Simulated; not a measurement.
**AlBF₂H₄O₂: density, localisation and related maps**

Input file:

```
crystal:
  periodic: [false, false, false]
  atoms:
    - { symbol: B, position_ang: [0.019564, -0.031401, 0.080834] }
    - { symbol: F, position_ang: [-0.358504, -0.943428, 0.972513] }
    - { symbol: F, position_ang: [1.209956, 0.618773, 0.322712] }
    - { symbol: O, position_ang: [-0.59122, 0.185702, -1.093204] }
    - { symbol: H, position_ang: [-1.434938, -0.296983, -1.162721] }
    - { symbol: O, position_ang: [-0.784936, 1.506824, 2.012425] }
    - { symbol: Al, position_ang: [0.86863, 2.103628, 1.968648] }
    - { symbol: H, position_ang: [1.943819, 1.494523, 2.984295] }
    - { symbol: H, position_ang: [1.03511, 3.461994, 1.15484] }
    - { symbol: H, position_ang: [-0.90698, 0.585969, 2.350956] }
basis:
  gaussian: { orbitals: def2-SVP }
hamiltonian:
  xc: pbe
  dispersion: d4
relax:
  f_tol: 0.03
  max_steps: 50
output:
  orbitals: {}
```

Run with:

```sh
dft run input.yaml --threads 4 --pin off --max-ram 5120MiB --backend cpu --events-out ev --progress --plain --runs-dir out
```

The fields are those of the run's last geometry, not of the input's.

Computed with RKS PBE-D4/def2-SVP.

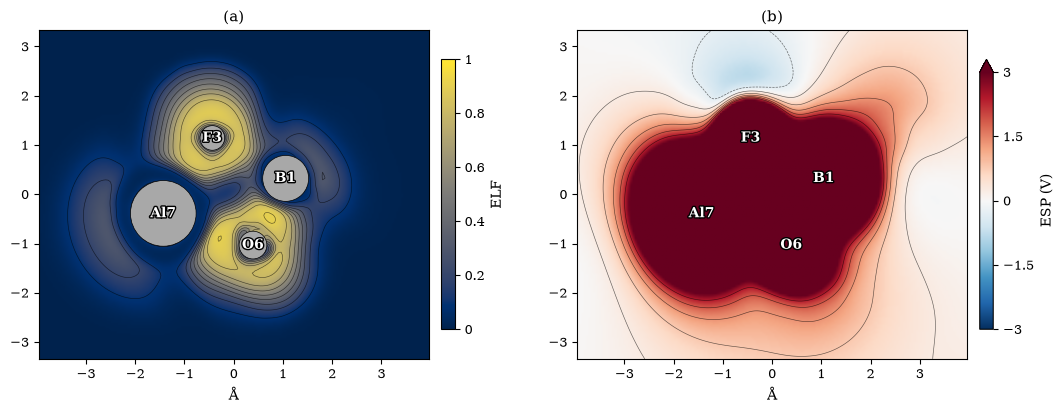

Figure 1. (a) ELF; (b) molecular electrostatic potential on the plane of atoms B1, O6 and Al7. Grey discs cover the atomic cores in the ELF map.

Q: Read the bonding off the picture.

A:
- The plane passes through B, F, O and Al nuclei.
- Al–F (1.83 Å): the ELF peaks at about 0.85 in the valence shell of F, 0.6 Å from its nucleus, and is about 0.30 at the midpoint.
- Al–O (1.93 Å): the ELF peaks at about 0.90 in the valence shell of O, 0.7 Å from its nucleus, and is about 0.45 at the midpoint.
- B–O (1.51 Å): the ELF peaks at about 0.90 between the atoms: a polar covalent bond.
- The ELF also peaks beside F3, away from the bonds: lone-pair regions.
- In this plane, outside the dense part of the molecule, the potential is most negative (−0.8 V) near F3.

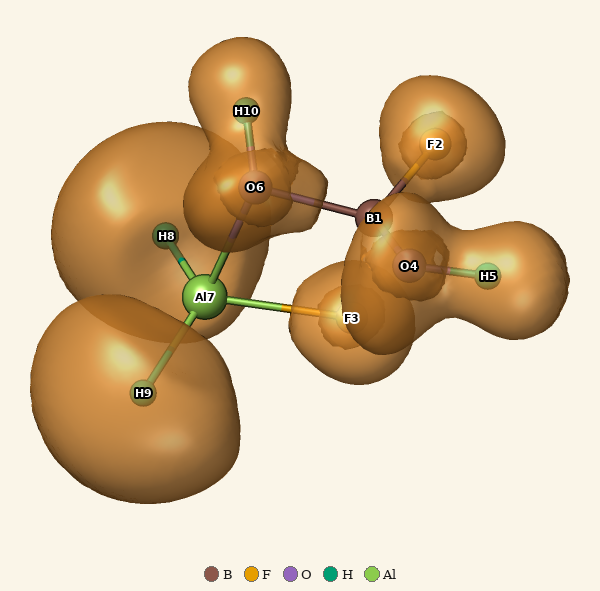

Figure 2. Isosurface of the electron localisation function at 0.75 (orange), seen at a tilt. Core shells and regions of very low density are left out.

Q: Describe the localisation domains.

A: The surface consists of two regions around hydrogen nuclei, one region on F in which the atom's valence shell and bonds are merged, one region wrapped around F (its valence shell) and two joined regions spread over several atoms (H, O), in which their bonds and any lone pairs are merged.


B–F (1.36 Å): the ELF peaks at about 0.85 between the atoms (a polar covalent bond). B–O (1.37 Å): the ELF peaks at about 0.90 between the atoms, as expected for a short, strongly polar bond.

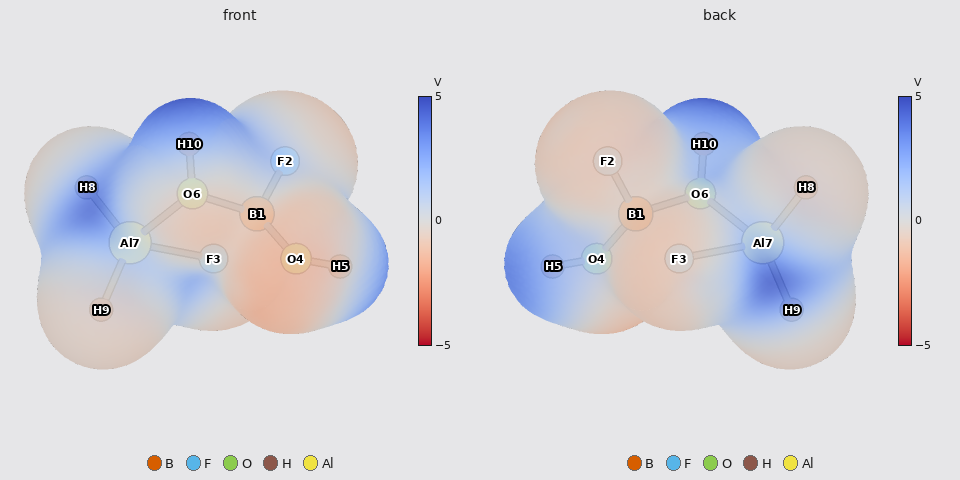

Figure 3. The molecular electrostatic potential painted on the density surface at 0.004 e/bohr³, seen from the front and from behind; red is negative and blue positive.

Q: Which sites attract a positive test charge, and which a negative one?

A: A positive charge is drawn to the negative regions and a negative charge to the positive ones. The most negative region (about −1.5 V) lies over O4, the most positive (about +4.2 V) over Al7 and H10. O4 is a likely acceptor of a hydrogen bond.

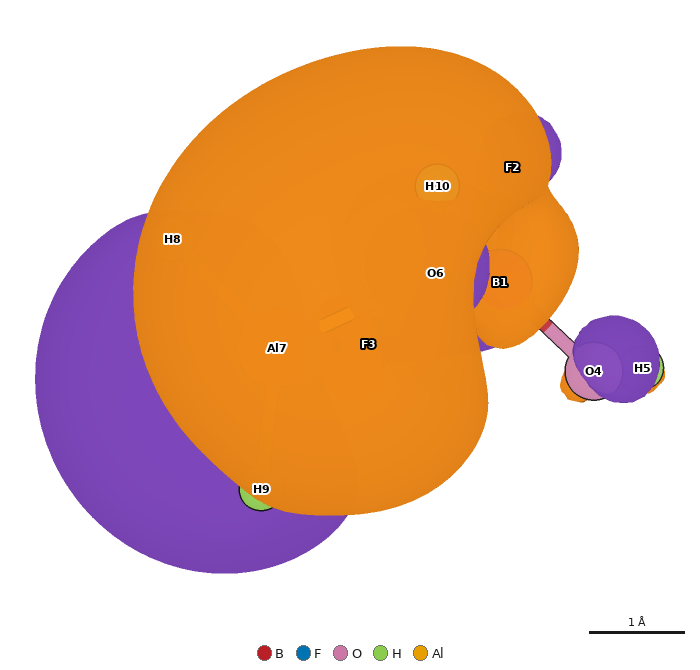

Figure 4. The LUMO at ±0.06 Å⁻³ᐟ² (orange and purple are the two phases), seen at a tilt.

Q: Describe this orbital and give its energy.

A: Its weight (Hirshfeld) is mainly on Al7 (about 60 %), O6 (about 10 %) and H10 (about 10 %). Its energy is −0.91 eV.

Time and hardware: the PBE-D4/def2-SVP relaxation behind this (10 atoms in its input) took 22 s of wall time on 4 threads of Arm Neoverse V2, with a peak memory of 0.16 GiB. The host was shared with other jobs. The program was a development build.
